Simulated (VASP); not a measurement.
**How biaxial strain in the (111) plane changes InAs (F-43m)**

Wanted: the response of InAs to biaxial strain in the (111) plane, as a table, with a fit that predicts a row left out.

Program: VASP 6.6.1. Level of theory: PBEsol; plane waves and PAW (In_d, As), in the first sound run; inputs show where later runs differ. Results are calculated unless marked as measured.

**1. Set-up**

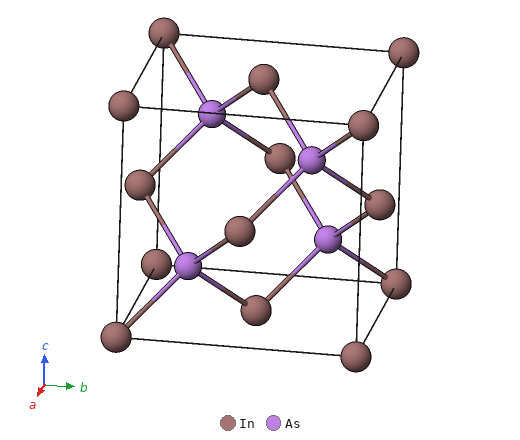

The starting structure, seen slightly off an axis (indium brown, arsenic purple). This picture shows the conventional cell, with its axes. Bonds to atoms that aren't drawn are left out. Some periodic images of atoms are drawn too.

Coordinates:

```xyz
2
Lattice="0.0000 3.0290 3.0290 3.0290 0.0000 3.0290 3.0290 3.0290 0.0000" Properties=species:S:1:pos:R:3 pbc="T T T"
In    0.0000    0.0000    0.0000
As    1.5145    1.5145    1.5145
```

**2. Relax the crystal, PBEsol**

The series starts from the cell that this level prefers, so that zero strain is near zero stress.

This step took 2 runs in a row; the last is shown.

Level: PBEsol; plane waves and PAW (In_d, As).

INCAR

```
SYSTEM = InAs
PREC = Accurate
ENCUT = 450
EDIFF = 1E-07
NELM = 120
ISMEAR = 0
SIGMA = 0.02
LREAL = .FALSE.
ALGO = Normal
GGA = PS
NBANDS = 15
LASPH = .TRUE.
LORBIT = 11
LWAVE = .FALSE.
LCHARG = .FALSE.
KPAR = 8
IBRION = 2
NSW = 40
ISIF = 3
EDIFFG = -0.005
POTIM = 0.4
```

POSCAR

```
InAs
1.0
    0.0000000000      3.0456045430      3.0456045430
    3.0456045430      0.0000000000      3.0456045430
    3.0456045430      3.0456045430      0.0000000000
In As
1 1
Direct
    0.0000000000      0.0000000000      0.0000000000
    0.2500000000      0.2500000000      0.2500000000
```

KPOINTS

```
Automatic mesh
0
Gamma
9 9 9
0 0 0
```

The projector-augmented-wave data sets are In_d and As (PBE family, release 64).

Launch:

```bash
$ mpirun -np 8 vasp_std
```

Output:

```text
[banner, memory and clock lines left out]
running    8 mpi-ranks, on    1 nodes
[...]
|                                                                             |
|           W    W    AA    RRRRR   N    N  II  N    N   GGGG   !!!           |
|           W    W   A  A   R    R  NN   N  II  NN   N  G    G  !!!           |
|           W    W  A    A  R    R  N N  N  II  N N  N  G       !!!           |
|           W WW W  AAAAAA  RRRRR   N  N N  II  N  N N  G  GGG   !            |
|           WW  WW  A    A  R   R   N   NN  II  N   NN  G    G                |
|           W    W  A    A  R    R  N    N  II  N    N   GGGG   !!!           |
|                                                                             |
|     For optimal performance we recommend to set                             |
|       NCORE = 2 up to number-of-cores-per-socket                            |
|     NCORE specifies how many cores store one orbital (NPAR=cpu/NCORE).      |
|     This setting can greatly improve the performance of VASP for DFT.       |
[...]
|     You enforced a specific xc type in the INCAR file but a different       |
|     [... a line on the potential file left out ...]
|     I HOPE YOU KNOW WHAT YOU ARE DOING!                                     |
|                                                                             |

 LDA part: xc-table for (Slater+PW92), standard interpolation
 POSCAR, INCAR and KPOINTS ok, starting setup
[...]
entering main loop
       N       E                     dE             d eps       ncg     rms          rms(c)
DAV:   1     0.105999339067E+03    0.10600E+03   -0.77527E+03  1050   0.116E+03
DAV:   2    -0.172912698449E+01   -0.10773E+03   -0.10374E+03  1127   0.283E+02
DAV:   3    -0.860209019903E+01   -0.68730E+01   -0.68405E+01  1372   0.745E+01
DAV:   4    -0.877300027284E+01   -0.17091E+00   -0.17088E+00  1349   0.133E+01
[...]
DAV:  12    -0.848898196079E+01    0.26862E-08   -0.57608E-06  1183   0.252E-02    0.840E-03
DAV:  13    -0.848898207491E+01   -0.11412E-06   -0.11745E-06  1407   0.598E-03    0.393E-03
DAV:  14    -0.848898201898E+01    0.55927E-07   -0.64297E-08   967   0.256E-03
   1 F= -.84889820E+01 E0= -.84889609E+01  d E =-.848898E+01
[...]
reached required accuracy - stopping structural energy minimisation
```

Wall time 6.8 s (8 MPI ranks of AMD EPYC 7R43, shared host); peak memory 1.2 GiB; 50 s of CPU time.

Lines that name or quote the potential files are left out of all logs, and their timing lines are given in words.

Parts of OUTCAR (step 2):

```text
  Total        0.0020639      0.0020639      0.0020639      0.0000000      0.0000000     -0.0000000
  in kB        0.0585260      0.0585260      0.0585260      0.0000000      0.0000000     -0.0000000
  external PRESSURE =       0.0585260 kB  Pullay stress =       0.0000000 kB

 POSITION                                       TOTAL-FORCE (eV/Angst)
 -----------------------------------------------------------------------------------
      0.00000      0.00000      0.00000        -0.000000     -0.000000     -0.000000
      1.52280      1.52280      1.52280         0.000000      0.000000      0.000000
 -----------------------------------------------------------------------------------
    total drift:                                0.000000      0.000000      0.000000

  FREE ENERGIE OF THE ION-ELECTRON SYSTEM (eV)
  ---------------------------------------------------
  free  energy   TOTEN  =        -8.4889820190 eV

  energy  without entropy=       -8.4889396974  energy(sigma->0) =       -8.48896086

 reached required accuracy - stopping structural energy minimisation

[... 3 further parts left out ...]
[key lines of the parts left out:]
E-fermi :   4.1613
```

This run gave:

```
energy(sigma→0) of the program : -8.4890 eV
stress, compression positive   : 0.01 along [111], 0.01 across it (mean), GPa
volume                         : 56.500 Å³
ionic steps                    : 1
```

**3. Strain along the normal, PBEsol**

One member in full: the plane is strained by 1.5 %, and the strain along the normal is moved by secant steps until the normal stress is under 0.012 GPa or five steps are spent; the atoms relax at each step.

This step took 3 runs, each at a new trial strain with the atoms of the one before; the last is shown.

Level: PBEsol; plane waves and PAW (In_d, As); cell typed or built by script.

Edit INCAR of step 2 so:

```diff
@@ -15,7 +15,7 @@
 LCHARG = .FALSE.
-KPAR = 8
-IBRION = 2
-NSW = 40
-ISIF = 3
-EDIFFG = -0.005
-POTIM = 0.4
+KPAR = 2
+IBRION = 1
+NSW = 25
+ISIF = 2
+EDIFFG = -0.004
+POTIM = 0.3
```

POSCAR

```
InAs
1.0
   -0.0492432790      3.0420453320      3.0420453320
    3.0420453320     -0.0492432790      3.0420453320
    3.0420453320      3.0420453320     -0.0492432790
In As
1 1
Direct
    0.9986639604      0.9986639604      0.9986639604
    0.2513360396      0.2513360396      0.2513360396
```

KPOINTS is that of step 2.

Launch:

```bash
$ mpirun -np 2 vasp_std
```

Output:

```text
[banner, memory and clock lines left out]
running    2 mpi-ranks, on    1 nodes
[...]
[... a notice as in an earlier step ...]

 LDA part: xc-table for (Slater+PW92), standard interpolation
 POSCAR, INCAR and KPOINTS ok, starting setup
[...]
entering main loop
       N       E                     dE             d eps       ncg     rms          rms(c)
DAV:   1     0.108362674192E+03    0.10836E+03   -0.76278E+03  2564   0.114E+03
DAV:   2    -0.137547259992E+01   -0.10974E+03   -0.10572E+03  2725   0.287E+02
DAV:   3    -0.857446964741E+01   -0.71990E+01   -0.71637E+01  3334   0.764E+01
DAV:   4    -0.875624585746E+01   -0.18178E+00   -0.18173E+00  3046   0.137E+01
[...]
DAV:  12    -0.848039393225E+01    0.12701E-06   -0.52462E-06  2986   0.238E-02    0.801E-03
DAV:  13    -0.848039405468E+01   -0.12243E-06   -0.11719E-06  3355   0.610E-03    0.355E-03
DAV:  14    -0.848039402951E+01    0.25168E-07   -0.62931E-08  2438   0.251E-03
   1 F= -.84803940E+01 E0= -.84803940E+01  d E =-.848039E+01
 BRION: g(F)=  0.382E-06 g(S)=  0.000E+00
 reached required accuracy - stopping structural energy minimisation
```

Wall time 32 s (2 MPI ranks); peak memory 0.35 GiB; 62 s of CPU time.

OUTCAR, selected parts (step 3):

```text
  Total       -0.3908257     -0.3908257     -0.3908257      0.1965455      0.1965455      0.1965455
  in kB      -10.8579610    -10.8579610    -10.8579610      5.4604492      5.4604492      5.4604492
  external PRESSURE =     -10.8579610 kB  Pullay stress =       0.0000000 kB

 POSITION                                       TOTAL-FORCE (eV/Angst)
 -----------------------------------------------------------------------------------
      6.02678      6.02678      6.02678        -0.001484     -0.001484     -0.001484
      1.51677      1.51677      1.51677         0.001484      0.001484      0.001484
 -----------------------------------------------------------------------------------
    total drift:                               -0.000232     -0.000232     -0.000232

  FREE ENERGIE OF THE ION-ELECTRON SYSTEM (eV)
  ---------------------------------------------------
  free  energy   TOTEN  =        -8.4803940295 eV

  energy  without entropy=       -8.4803940295  energy(sigma->0) =       -8.48039403

[... 1 part as in an earlier step ...]

[... 3 further parts left out ...]
[key lines of the parts left out:]
E-fermi :   3.9829
```

This run gave:

- energy(sigma→0) of the program: -8.4804 eV
- stress, compression positive: 0.01 along [111], -1.63 across it (mean), GPa
- ionic steps: 1

**4. Band edges, TB-mBJ with spin-orbit coupling**

Short lines in KPOINTS_OPT sample the zone centre along and across the axis, for masses, and the other valleys.

Level: TB-mBJ, spin-orbit coupling; plane waves and PAW (In_d, As); cell typed or built by script.

INCAR

```
SYSTEM = InAs
PREC = Accurate
ENCUT = 450
EDIFF = 1E-06
NELM = 150
ISMEAR = 0
SIGMA = 0.02
LREAL = .FALSE.
ALGO = Normal
METAGGA = MBJ
LASPH = .TRUE.
LNONCOLLINEAR = .TRUE.
MAGMOM = 0 0 0 0 0 0
NBANDS = 28
GGA_COMPAT = .FALSE.
LSORBIT = .TRUE.
LWAVE = .FALSE.
LCHARG = .FALSE.
KPAR = 2
```

POSCAR is that of step 3.

KPOINTS

```
Automatic mesh
0
Gamma
7 7 7
0 0 0
```

KPOINTS_OPT

```
Line mode
6
Line-mode
Reciprocal
  0.00000000   0.00000000   0.00000000
  0.02772655   0.02772655   0.02772655

  0.00000000   0.00000000   0.00000000
 -0.01739461   0.01739461  -0.00000000

  0.31000000   0.31000000   0.00000000
  0.50000000   0.50000000   0.00000000

  0.00000000   0.31000000   0.31000000
  0.00000000   0.50000000   0.50000000

  0.45000000   0.45000000   0.45000000
  0.50000000   0.50000000   0.50000000

  0.45000000   0.00000000   0.00000000
  0.50000000   0.00000000   0.00000000

  0.42500000   0.42500000   0.00000000
  0.42460813   0.44920783   0.02420783

  0.50000000   0.50000000   0.50000000
  0.48260539   0.51739461   0.50000000
```

Launch:

```bash
$ mpirun -np 2 vasp_ncl
```

Output:

```text
[banner, memory and clock lines left out]
running    2 mpi-ranks, on    1 nodes
[...]
[... a notice as in an earlier step ...]

 LDA part: xc-table for (None), standard interpolation
 POSCAR, INCAR and KPOINTS ok, starting setup
[...]
entering main loop
       N       E                     dE             d eps       ncg     rms          rms(c)
DAV:   1     0.546169110315E+03    0.54617E+03   -0.72643E+03  4704   0.125E+03
DAV:   2     0.409628591497E+03   -0.13654E+03   -0.13138E+03  4748   0.328E+02
DAV:   3     0.395959031067E+03   -0.13670E+02   -0.13461E+02  5892   0.121E+02
DAV:   4     0.395412229340E+03   -0.54680E+00   -0.54546E+00  5668   0.248E+01
[...]
DAV:  36     0.397383074431E+03   -0.86508E-05   -0.27658E-10  2464   0.144E-04    0.427E-04
DAV:  37     0.397383063066E+03   -0.11365E-04   -0.25668E-10  2460   0.193E-04    0.320E-04
DAV:  38     0.397383062605E+03   -0.46022E-06   -0.14812E-10  2460   0.107E-04
   1 F= 0.39738306E+03 E0= 0.39738306E+03  d E =-.958912E-12  mag=    -0.0000     0.0000     0.0000
 Start KPOINTS_OPT (optional k-point list driver)
k-point batch [1-48\48]
       N       E                     dE             ncg
DAV:   1     0.242887882552E+04   -0.14331E+05     2696
DAV:   2    -0.408438792124E+04   -0.65133E+04     2732
DAV:   3    -0.482247989218E+04   -0.73809E+03     3368
DAV:   4    -0.485362451202E+04   -0.31145E+02     3296
DAV:   5    -0.485607707876E+04   -0.24526E+01     5204
DAV:   6    -0.485609523459E+04   -0.18156E-01     3684
DAV:   7    -0.485609612308E+04   -0.88849E-03     4684
DAV:   8    -0.485609615043E+04   -0.27358E-04     4140
DAV:   9    -0.485609615135E+04   -0.91360E-06     2304
```

Wall time 11 min (2 MPI ranks); peak memory 0.92 GiB.

Parts of OUTCAR (step 4):

```text
  LATTYP: Found a trigonal (rhomboedric) cell.
 ALAT       =     4.3023835841
 COS(alpha) =     0.4837490640

 Subroutine GETGRP returns: Found  6 space group operations
 (whereof  6 operations were pure point group operations)

The static configuration has the point symmetry C_3v.

 Found     84 irreducible k-points:

   k-points           NKPTS =     84   k-points in BZ     NKDIM =     84   number of bands    NBANDS=     28

   dimension x,y,z NGX =    30 NGY =   30 NGZ =   30
   dimension x,y,z NGXF=    60 NGYF=   60 NGZF=   60

   ENCUT  =  450.0 eV  33.07 Ry    5.75 a.u.   7.44  7.44  7.44*2*pi/ulx,y,z

   NELECT =      18.0000    total number of electrons

 E-fermi :   4.3363

 k-point     1 :       0.0000    0.0000    0.0000
  band No.  band energies     occupation
    ...
     14       3.8732      1.00000
     15       4.1483      1.00000
     16       4.1483      1.00000
     17       4.2530      1.00000
     18       4.2530      1.00000
     19       4.5829      0.00000
     20       4.5829      0.00000
     21       8.1245      0.00000
     22       8.1245      0.00000
     23       8.4823      0.00000
    ...

 k-point     2 :       0.1429    0.0000    0.0000
  band No.  band energies     occupation
    ...
     14       2.2576      1.00000
     15       3.7868      1.00000
     16       3.7918      1.00000
     17       4.0316      1.00000
     18       4.0371      1.00000
     19       5.7581      0.00000
     20       5.7651      0.00000
     21       8.4606      0.00000
     22       8.5047      0.00000
     23       8.7208      0.00000
    ...

  Total      -63.6111717    -63.6111717    -63.6111717      0.2119215      0.2119215      0.2119215
  in kB    -1767.2523908  -1767.2523908  -1767.2523908      5.8876253      5.8876253      5.8876253
  external PRESSURE =   -1767.2523908 kB  Pullay stress =       0.0000000 kB

 POSITION                                       TOTAL-FORCE (eV/Angst)
 -----------------------------------------------------------------------------------
      6.02678      6.02678      6.02678         0.077623      0.077623      0.077623
      1.51677      1.51677      1.51677        -0.077623     -0.077623     -0.077623
 -----------------------------------------------------------------------------------
    total drift:                                0.094876      0.094876      0.094876

  FREE ENERGIE OF THE ION-ELECTRON SYSTEM (eV)
  ---------------------------------------------------
  free  energy   TOTEN  =       397.3830626053 eV

  energy  without entropy=      397.3830626053  energy(sigma->0) =      397.38306261

 Spin-Orbit-Coupling matrix elements
 Ion:    1  E_soc:     -0.0657672
 Ion:    2  E_soc:     -0.0236127

[... 1 part as in an earlier step ...]

[... 7 further parts left out ...]
```

**5. Band edges, r2SCAN with spin-orbit coupling**

Short lines in KPOINTS_OPT sample the zone centre along and across the axis, for masses, and the other valleys.

Level: r2SCAN, spin-orbit coupling; plane waves and PAW (In_d, As); cell typed or built by script.

Edit INCAR of step 4 so:

```diff
@@ -4,3 +4,3 @@
 EDIFF = 1E-06
-NELM = 150
+NELM = 100
 ISMEAR = 0
@@ -9,3 +9,3 @@
 ALGO = Normal
-METAGGA = MBJ
+METAGGA = R2SCAN
 LASPH = .TRUE.
```

POSCAR is that of step 4.

KPOINTS is that of step 4.

KPOINTS_OPT is that of step 4.

Launch:

```bash
$ mpirun -np 2 vasp_ncl
```

Output:

```text
[... set-up lines as in an earlier step ...]
 entering main loop
       N       E                     dE             d eps       ncg     rms          rms(c)
DAV:   1     0.115904334888E+03    0.11590E+03   -0.75464E+03  4704   0.129E+03
DAV:   2    -0.258132920491E+02   -0.14172E+03   -0.13641E+03  4736   0.343E+02
DAV:   3    -0.408544398805E+02   -0.15041E+02   -0.14801E+02  5868   0.128E+02
DAV:   4    -0.414655935143E+02   -0.61115E+00   -0.60952E+00  5584   0.269E+01
[...]
DAV:  12    -0.380942972935E+02    0.15697E-05   -0.16536E-05  5892   0.569E-02    0.179E-02
DAV:  13    -0.380942984385E+02   -0.11450E-05   -0.49340E-06  4504   0.222E-02    0.616E-03
DAV:  14    -0.380942983941E+02    0.44435E-07   -0.25550E-07  2776   0.584E-03
   1 F= -.38094298E+02 E0= -.38094298E+02  d E =-.293133E-08  mag=    -0.0000    -0.0000     0.0000
 Start KPOINTS_OPT (optional k-point list driver)
k-point batch [1-48\48]
       N       E                     dE             ncg
DAV:   1     0.234338150252E+04   -0.14416E+05     2696
DAV:   2    -0.442731202773E+04   -0.67707E+04     2720
DAV:   3    -0.517544602699E+04   -0.74813E+03     3356
DAV:   4    -0.520627515843E+04   -0.30829E+02     3212
DAV:   5    -0.520807033064E+04   -0.17952E+01     4528
DAV:   6    -0.520808736907E+04   -0.17038E-01     3276
DAV:   7    -0.520808837430E+04   -0.10052E-02     4356
DAV:   8    -0.520808839038E+04   -0.16077E-04     2900
DAV:   9    -0.520808839105E+04   -0.67392E-06     2028
```

Run time: 20 min. Hardware: 2 MPI ranks; peak memory 0.91 GiB; 40 min of CPU time.

Parts of OUTCAR (step 5):

```text
  Total       -0.2218939     -0.2218939     -0.2218939      0.2079260      0.2079260      0.2079260
  in kB       -6.1646793     -6.1646793     -6.1646793      5.7766231      5.7766231      5.7766231
  external PRESSURE =      -6.1646793 kB  Pullay stress =       0.0000000 kB

 POSITION                                       TOTAL-FORCE (eV/Angst)
 -----------------------------------------------------------------------------------
      6.02678      6.02678      6.02678        -0.001503     -0.001503     -0.001503
      1.51677      1.51677      1.51677         0.001503      0.001503      0.001503
 -----------------------------------------------------------------------------------
    total drift:                               -0.000250     -0.000250     -0.000250

  FREE ENERGIE OF THE ION-ELECTRON SYSTEM (eV)
  ---------------------------------------------------
  free  energy   TOTEN  =       -38.0942983941 eV

  energy  without entropy=      -38.0942983911  energy(sigma->0) =      -38.09429839

[... 2 parts as in an earlier step ...]

[... 1 further part left out ...]
[key lines of the parts left out:]
E-fermi :   3.9750
```

Numbers from this step:

```
energy(sigma→0) of the program : -38.0943 eV
stress, compression positive   : 0.54 along [111], -1.19 across it (mean), GPa
```

The run ends at a pressure of -0.62 GPa, with forces up to 0.0026 eV/Å.

[end of part 1 of 2]

[Lines on the potential files, build, host, timing and source positions are cut from VASP's logs without a mark.]

[Logs are printed without paths, hosts, clocks, repeated set-up lines and the standing remarks that a program may print on its own settings, such as how far it seeks lower states.]

[Hosts, paths, dates, database ids (printed as entryN), source tags and the programs' standing remarks are cut or masked in the printed files.]

[In band tables of VASP the shares of atoms and orbitals are scaled to a sum of 1 inside the atoms' spheres.]
